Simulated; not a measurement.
**Two runs on Sc₄Ta**

System: Sc₄Ta (5 atoms in the cell).
Method of the first run: DFT PBE, scalar-relativistic, plane waves, PAW, no spin polarisation.

The structure was made by a generator, so it may or may not be a known phase. Text and figures count atoms from 1; the logs count them from 0 in places.

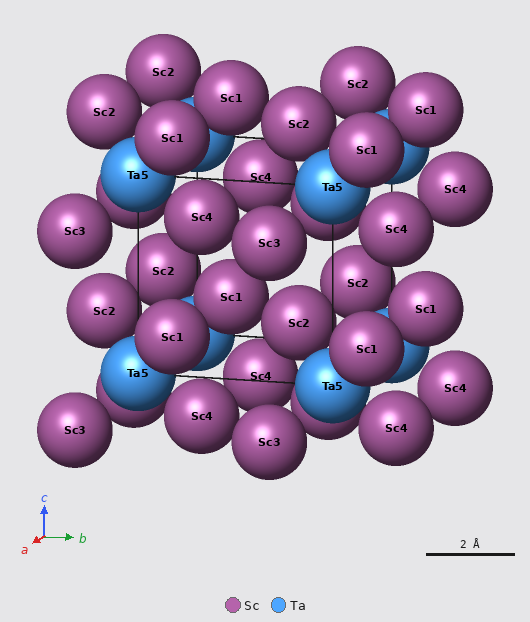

The input geometry (spheres-only view of the cell of the calculation, seen slightly off an axis; atoms are numbered from 1 in the order of the input).

Input file, the first run:
```yaml
crystal:
  lattice:
    - [4.6240033, 0.0, 0.0]
    - [0.0, 4.6240033, 0.0]
    - [0.0, 0.0, 4.6240033]
  atoms:
    - { symbol: Sc, position: [0.25, 0.25, 0.25] }
    - { symbol: Sc, position: [0.75, 0.75, 0.25] }
    - { symbol: Sc, position: [0.25, 0.75, 0.75] }
    - { symbol: Sc, position: [0.75, 0.25, 0.75] }
    - { symbol: Ta, position: [0.0, 0.0, 0.0] }
basis:
  ecutwfc: 420
kpoints:
  mp_grid: { grid: [4, 4, 4] }
hamiltonian:
  xc: pbe
scf:
  occupations: { method: gaussian, width: 0.1 }
  lower_state_search: "off"
output:
  forces: true
  stress: true
  eigenvalues: true
```

Command:
```bash
dft run input.yaml --threads 1 --pin off --max-ram 2560MiB --backend cpu --events-out ev --progress --plain --runs-dir out
```

Hardware: 1 thread of Arm Neoverse V2, 24 GiB of memory available, shared host.

Output, shortened to warnings, some set-up lines, iterations and results (the first run):
```
Basis set: ecut = 420 eV, 1935 PW (Γ), exchange–correlation on 64×64×64 points (8 copies of the dense FFT grid, shifted against one another)
Symmetry: 24 space group operations
k-points: 10 of 64 (time reversal used)
Initial density: superposition of atomic densities (neutral atoms: chi_scale 0, normalization atom), corrected by the library's trained network
[...]
SCF iter   1: F=—  HF=-18465.206324 eV  |F-HF|=—  |Δ(HF+E_count)|=         —  Δρ=1.95e-2  dr2=3.03e-1  ethr=1.77e-3  ⟨swp⟩=7.1  Hψ=1339  notcnv=0
SCF iter   2: F=—  HF=-18465.166668 eV  |F-HF|=—  |Δ(HF+E_count)|=   3.97e-2  Δρ=1.14e-2  dr2=1.43e-1  ethr=5.32e-4  ⟨swp⟩=1.1  Hψ=431  notcnv=0
SCF iter   3: F=—  HF=-18465.139320 eV  |F-HF|=—  |Δ(HF+E_count)|=   2.73e-2  Δρ=2.23e-3  dr2=7.90e-3  ethr=2.51e-4  ⟨swp⟩=2.0  Hψ=440  notcnv=0  defer=1
SCF iter   4: F=—  HF=-18465.137697 eV  |F-HF|=—  |Δ(HF+E_count)|=   1.62e-3  Δρ=6.79e-4  dr2=4.20e-4  ethr=1.39e-5  ⟨swp⟩=2.6  Hψ=570  notcnv=0
SCF iter   5: F=—  HF=-18465.137686 eV  |F-HF|=—  |Δ(HF+E_count)|=   1.15e-5  Δρ=2.27e-4  dr2=4.23e-5  ethr=7.37e-7  ⟨swp⟩=2.0  Hψ=405  notcnv=0
SCF iter   6: F=—  HF=-18465.137466 eV  |F-HF|=—  |Δ(HF+E_count)|=   2.20e-4  Δρ=3.59e-5  dr2=1.09e-6  ethr=7.43e-8  ⟨swp⟩=2.1  Hψ=409  notcnv=0  defer=10
SCF iter   7: F=—  HF=-18465.137466 eV  |F-HF|=—  |Δ(HF+E_count)|=   2.78e-7  Δρ=9.95e-6  dr2=1.02e-7  ethr=1.75e-10  ⟨swp⟩=9.2  Hψ=1586  notcnv=0
SCF iter   8: F=-18465.137466 eV  HF=-18465.137466 eV  |F-HF|=1.00e-9  |Δ(HF+E_count)|=   3.83e-9  Δρ=2.34e-6  dr2=5.37e-9  ethr=1.75e-10  ⟨swp⟩=4.0  Hψ=1037  notcnv=0
SCF 1 converged in 8 iterations: F = -18465.137466 eV  dr2 = 5.37e-9
SCF converged after 8 iterations
Free energy (F): -18465.137466 eV
Harris-Foulkes:  -18465.137466 eV  (|F-HF|=1.00e-9)
Internal energy: -18465.102808 eV  (E = F + TS)
E sigma→0 (E₀):  -18465.120137 eV
Entropy (-TS):   -0.034658 eV (-6.932 meV/atom)
Fermi energy:    13.108419 eV
--- Per-component energies (eV) ---
  E_band       = -704.245263
  E_kinetic    = 1460.495763
  E_local      = -4514.779867  (includes V_loc(G=0)·N_el)
  E_nonlocal   = 372.654247
  E_hartree    = 1655.766153
  E_xc         = -646.582764
  E_vxc        = -735.401630  (∫ρ·V_xc dr)
  E_paw        = -12233.711169  (= ΣΔE_a)
  E_vpaw       = -598.743536  (= ΣTr[D̂ρ^β])
  E_aug_tail   = 0.000207  (compensation charges beyond the density's cutoff)
  E_ewald      = -4558.945378
  E_smearing   = -0.034658  (= −TS)
  E_closure    = 0.000000  (closes the sum)
  Σ components = -18465.137466   (vs F -18465.137466, Δ=0.00e0)
--- Forces (eV/Å), atoms counted from 1 ---
  atom   1  Sc     4.47440459     4.47440459     4.47440459
  atom   2  Sc    -4.47440459    -4.47440459     4.47440459
  atom   3  Sc     4.47440459    -4.47440459    -4.47440459
  atom   4  Sc    -4.47440459     4.47440459    -4.47440459
  atom   5  Ta     0.00000000    -0.00000000     0.00000000
  max |Σ_I F_I| component: 3.59e-15 eV/Å
--- Stress (GPa, compression-positive) ---
       36.823004       0.000000      -0.000000
       -0.000000      36.823004      -0.000000
       -0.000000      -0.000000      36.823004
  P = ⅓ Tr σ = 36.8230 GPa (368.230 kbar)
```

The input of the second run differs as follows (lines with − go, lines with + come):
```diff
-    - [4.6240033, 0.0, 0.0]
-    - [0.0, 4.6240033, 0.0]
-    - [0.0, 0.0, 4.6240033]
+    - [5.0130145497, 0.0, 0.0]
+    - [0.0, 5.0130145497, 0.0]
+    - [0.0, 0.0, 5.0130145497]
-    - { symbol: Sc, position: [0.25, 0.25, 0.25] }
-    - { symbol: Sc, position: [0.75, 0.75, 0.25] }
-    - { symbol: Sc, position: [0.25, 0.75, 0.75] }
-    - { symbol: Sc, position: [0.75, 0.25, 0.75] }
+    - { symbol: Sc, position: [0.2852945509, 0.2852945509, 0.2852945509], spin: 1.0 }
+    - { symbol: Sc, position: [0.7147054491, 0.7147054491, 0.2852945509], spin: 1.0 }
+    - { symbol: Sc, position: [0.2852945509, 0.7147054491, 0.7147054491], spin: 1.0 }
+    - { symbol: Sc, position: [0.7147054491, 0.2852945509, 0.7147054491], spin: 1.0 }
+  populations: true
+magnetization:
+  spin_polarized: true
```

Predict how the results change.

With the same functional and potentials, the second run lies 1159.8 meV per atom lower. The pressure goes from 36.82 to −0.59 GPa. The largest force goes from 7.750 to 0.051 eV/Å. The volume per atom goes from 19.77 to 25.20 Å³. With spin allowed, the absolute moment of the cell comes to 2.08 μB. The SCF takes 17 iterations against 8. The plane waves at Γ go from 1935 to 2517. On the same kind of shared host the second run took about 5.2 times as long. The two runs start from different initial densities, which also moves the count.

Output, shortened to warnings, some set-up lines, iterations and results (the second run):
```
Basis set: ecut = 420 eV, 2517 PW (Γ), exchange–correlation on 72×72×72 points (8 copies of the dense FFT grid, shifted against one another)
Symmetry: 24 space group operations
k-points: 10 of 64 (time reversal used)
Initial density: superposition of atomic densities (chi_scale 0.1, normalization cell)
[...]
SCF iter   1: F=—  HF=-18471.520028 eV  |F-HF|=—  |Δ(HF+E_count)|=         —  Δρ=5.28e-2 (↑5.28e-2 ↓3.76e-2)  dr2=1.18e1  dr2_m=1.63e0  M=1.023 μB ∫|m|=1.158 μB  β_m=0.30  …
SCF iter   2: F=—  HF=-18470.763686 eV  |F-HF|=—  |Δ(HF+E_count)|=   7.56e-1  Δρ=2.81e-2 (↑2.81e-2 ↓2.61e-2)  dr2=9.69e-1  dr2_m=7.29e-1  M=1.388 μB ∫|m|=1.415 μB  β_m=0.30  …
SCF iter   3: F=—  HF=-18470.779132 eV  |F-HF|=—  |Δ(HF+E_count)|=   1.54e-2  Δρ=1.94e-2 (↑1.86e-2 ↓1.94e-2)  dr2=3.19e-1  dr2_m=3.62e-1  M=1.512 μB ∫|m|=1.521 μB  β_m=0.30  …
SCF iter   4: F=—  HF=-18470.784801 eV  |F-HF|=—  |Δ(HF+E_count)|=   5.67e-3  Δρ=1.29e-2 (↑1.23e-2 ↓1.29e-2)  dr2=1.25e-2  dr2_m=1.80e-1  M=1.635 μB ∫|m|=1.640 μB  β_m=0.30  …
SCF iter   5: F=—  HF=-18470.834783 eV  |F-HF|=—  |Δ(HF+E_count)|=   5.00e-2  Δρ=9.17e-3 (↑9.17e-3 ↓9.09e-3)  dr2=4.41e-3  dr2_m=9.45e-2  M=1.691 μB ∫|m|=1.697 μB  β_m=0.30  …
[... 8 lines ...]
SCF iter  14: F=-18470.936527 eV  HF=-18470.936527 eV  |F-HF|=9.82e-10  |Δ(HF+E_count)|=   1.26e-6  Δρ=4.83e-6 (↑2.54e-6 ↓4.83e-6)  dr2=6.02e-8  dr2_m=1.30e-8  M=2.035 μB …
SCF iter  15: F=-18470.936527 eV  HF=-18470.936527 eV  |F-HF|=4.62e-10  |Δ(HF+E_count)|=   6.37e-8  Δρ=1.46e-6 (↑1.19e-6 ↓1.46e-6)  dr2=2.97e-9  dr2_m=1.66e-9  M=2.035 μB …
SCF iter  16: F=-18470.936527 eV  HF=-18470.936527 eV  |F-HF|=6.40e-10  |Δ(HF+E_count)|=   4.62e-9  Δρ=7.87e-7 (↑7.87e-7 ↓6.27e-7)  dr2=2.85e-10  dr2_m=5.27e-10  M=2.035 μB …
SCF iter  17: F=-18470.936527 eV  HF=-18470.936527 eV  |F-HF|=2.18e-11  |Δ(HF+E_count)|=   2.09e-9  Δρ=2.85e-7 (↑2.85e-7 ↓1.68e-7)  dr2=8.77e-11  dr2_m=5.66e-11  M=2.035 μB …
SCF 1 converged in 17 iterations: F = -18470.936527 eV  dr2 = 8.77e-11
SCF converged after 17 iterations
Magnetization: 2.0346 μB (29.5173 up, 27.4827 down)
Absolute magnetization: 2.0785 μB (∫|ρ↑−ρ↓|, with the PAW one-centre terms)
Spin contamination: 0.0385 ħ² per cell (⟨S²⟩ above its minimum at these occupations)
Per-site moments (μB) at R_I (Å): [(0.20385071488713166, 1.0218261721007602), (0.20385071488713152, 1.0218261721007602), (0.20385071488713172, 1.0218261721007602), (0.20385071488713172, 1.0218261721007602), (0.07275674630120892, 1.0218261721007602)]
Free energy (F): -18470.936527 eV
Harris-Foulkes:  -18470.936527 eV  (|F-HF|=2.18e-11)
Internal energy: -18470.920035 eV  (E = F + TS)
E sigma→0 (E₀):  -18470.928281 eV
Entropy (-TS):   -0.016492 eV (-3.298 meV/atom)
Fermi energy:    9.582628 eV
--- Per-component energies (eV) ---
  E_band       = -881.212035
  E_kinetic    = 1413.058490
  E_local      = -4507.580861  (includes V_loc(G=0)·N_el)
  E_nonlocal   = 356.135994
  E_hartree    = 1578.658189
  E_xc         = -633.886710
  E_vxc        = -718.237059  (∫ρ·V_xc dr)
  E_paw        = -12221.748930  (= ΣΔE_a)
  E_vpaw       = -581.905431  (= ΣTr[D̂ρ^β])
  E_aug_tail   = 0.000200  (compensation charges beyond the density's cutoff)
  E_ewald      = -4455.556407
  E_smearing   = -0.016492  (= −TS)
  E_closure    = 0.000000  (closes the sum)
  Σ components = -18470.936527   (vs F -18470.936527, Δ=0.00e0)
--- Forces (eV/Å), atoms counted from 1 ---
  atom   1  Sc     0.02939829     0.02939829     0.02939829
  atom   2  Sc    -0.02939829    -0.02939829     0.02939829
  atom   3  Sc     0.02939829    -0.02939829    -0.02939829
  atom   4  Sc    -0.02939829     0.02939829    -0.02939829
  atom   5  Ta    -0.00000000    -0.00000000    -0.00000000
  max |Σ_I F_I| component: 5.49e-17 eV/Å
--- Stress (GPa, compression-positive) ---
       -0.589088       0.000000       0.000000
        0.000000      -0.589088      -0.000000
        0.000000      -0.000000      -0.589088
  P = ⅓ Tr σ = -0.5891 GPa (-5.891 kbar)
--- Löwdin populations: 5 sites ---
  site symbol       q [e]    m [muB]
     0     Sc     10.7665     0.4427
     1     Sc     10.7665     0.4427
     2     Sc     10.7665     0.4427
     3     Sc     10.7665     0.4427
     4     Ta     13.4494     0.1300
  spilling = 0.008498 (of n_electrons = 57.000000)
```

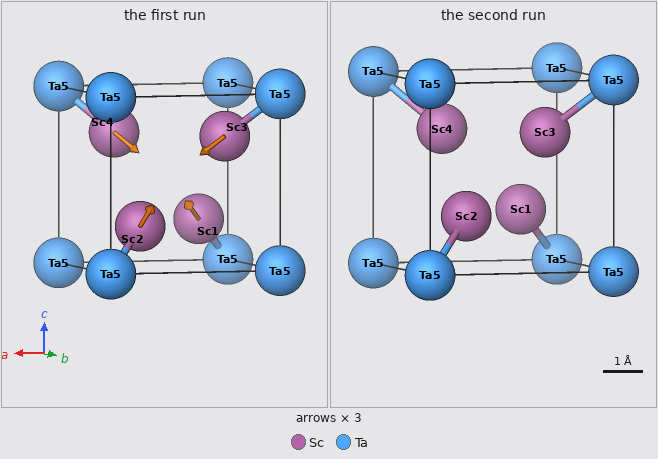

The two input geometries at one scale (ball-and-stick view of the cell of the calculation, seen at an oblique angle). The orange arrows on the first give the shifts of the atoms relative to the cell, with their mean removed, magnified 3 times. The largest moves relative to the cell, 0.31 Å, are those of Sc1, Sc2, Sc3 and Sc4. Ta stays in place. (The mean shift of all atoms is removed.) Cell: a = b = c 4.624 → 5.013 Å (+8.4 %). Volume +27.4 %. Among the contacts that change: Sc1–Ta5 2.002 → 2.477 Å.

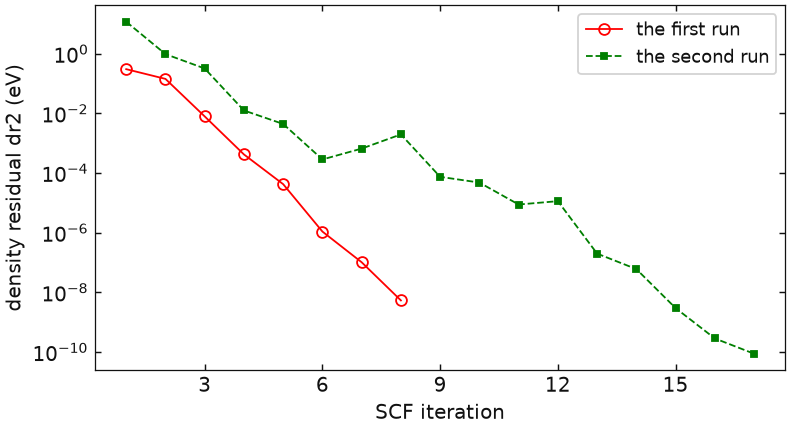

Convergence of the two runs: density residual dr2 against the SCF iteration. The first run takes 8 iterations in all, and the second run takes 17.

The two runs side by side:

| quantity | the first run | the second run |
| --- | --- | --- |
| outcome | converged | converged |
| free energy per atom (eV) | −3693.0275 | −3694.1873 |
| energy per atom, smearing taken to zero (eV) | −3693.0240 | −3694.1857 |
| gap on the mesh (eV) | 0.00 | 0.00 |
| pressure (GPa) | 36.82 | −0.59 |
| volume per atom (Å³) | 19.77 | 25.20 |
| largest force (eV/Å) | 7.750 | 0.051 |
| SCF iterations | 8 | 17 |
| irreducible k-points | 10 | 10 |
| plane waves at Γ | 1935 | 2517 |
| net moment of the cell (μB) | – | 2.03 |
| absolute moment of the cell (μB) | – | 2.08 |
| wall time (shared host) | 2.8 s | 15 s |

For both runs: Spin–orbit coupling is left out, which matters for Ta. For the first run: The cell is under a pressure of 37 GPa at this level, so it is not at its equilibrium volume.
